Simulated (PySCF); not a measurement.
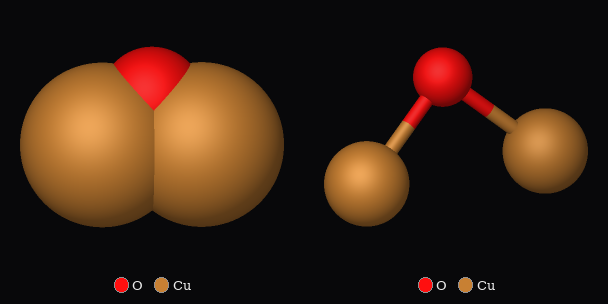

Both panels show the same species.

The species is neutral and a spin singlet.

**Which formula does it have?**

Cu2O, 3 atoms: 2 copper and 1 oxygen.

**What is the point group of this geometry?**

C2v.

**How many bonds of each kind are drawn?**

2 Cu–O. Sticks follow a distance rule.

The parts below concern this one geometry. Atoms keep their numbers from picture to picture. The computed structure is the end point of a PBE0/def2-TZVP optimisation.

## Shape

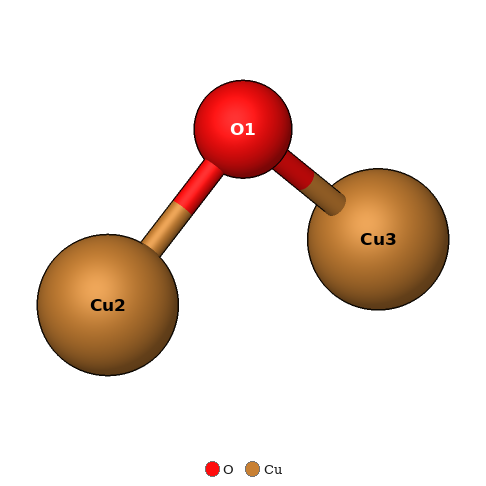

The atoms are numbered.

Give the bond lengths.

| bond | length (Å) |
| --- | --- |
| O1–Cu2 | 1.770 |
| O1–Cu3 | 1.770 |

## Charges

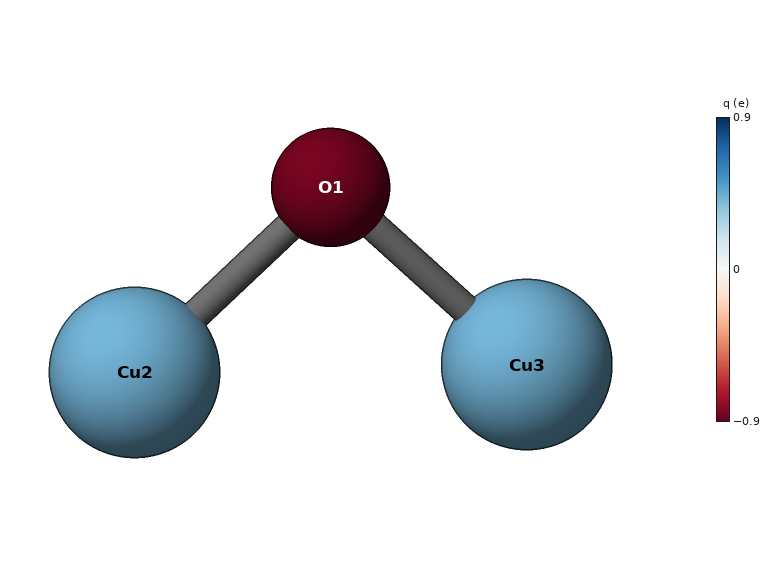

Atoms are coloured by their atomic polar tensor charges. Level of theory: RKS-based PBE0, O def2-TZVP, Cu def2-TZVP; non-relativistic; density fitting (PySCF 2.14.0).

Give the atomic polar tensor charges atom by atom.

| atom | value (e) |
| --- | --- |
| O1 | −0.86 |
| Cu2 | 0.43 |
| Cu3 | 0.43 |

## Electronic properties

Method: RKS-based PBE0, O def2-TZVP, Cu def2-TZVP; non-relativistic; density fitting (PySCF 2.14.0).

**Give the harmonic zero-point energy at this level.**

7.9 kJ/mol.

**Give the ideal-gas entropy at 298 K (rigid rotor, harmonic) at this level.**

287.9 J/(mol K).

**What is the mean static polarisability?**

52.2 bohr³.

**Give the HOMO energy (Kohn–Sham orbital) at this level.**

−5.87 eV.

## Dipole moment

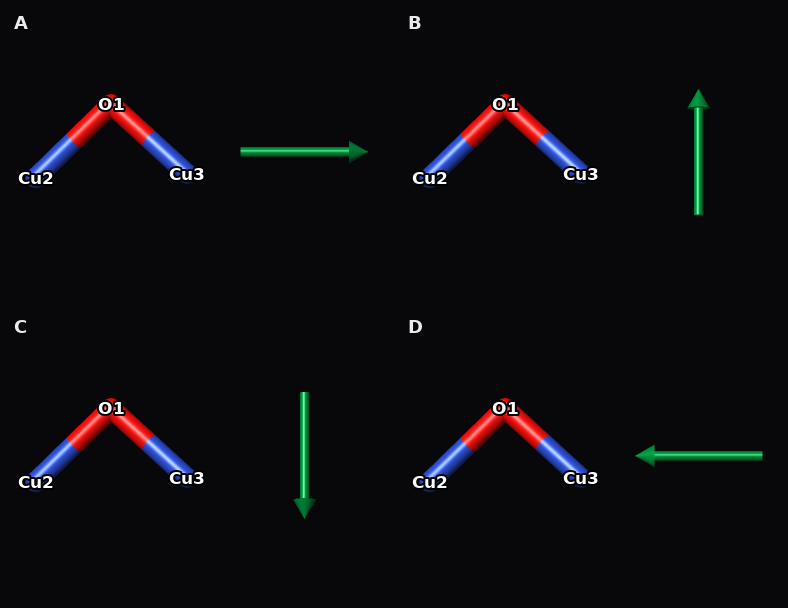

The same molecule four times, each with an arrow. Properties computed with RKS-based PBE0, O def2-TZVP, Cu def2-TZVP; non-relativistic; density fitting (PySCF 2.14.0).

**Which arrow points along the dipole moment, from the negative to the positive end?**

C. The dipole moment is 4.25 D; it points from the side of O1 to the side of Cu2, Cu3 (the outermost atoms at the two ends).

The search tried a few shapes and spins; others may lie lower.

Time and hardware: the PySCF run behind this (3 atoms in its input) needed 17 s on 4 threads (processor not recorded).
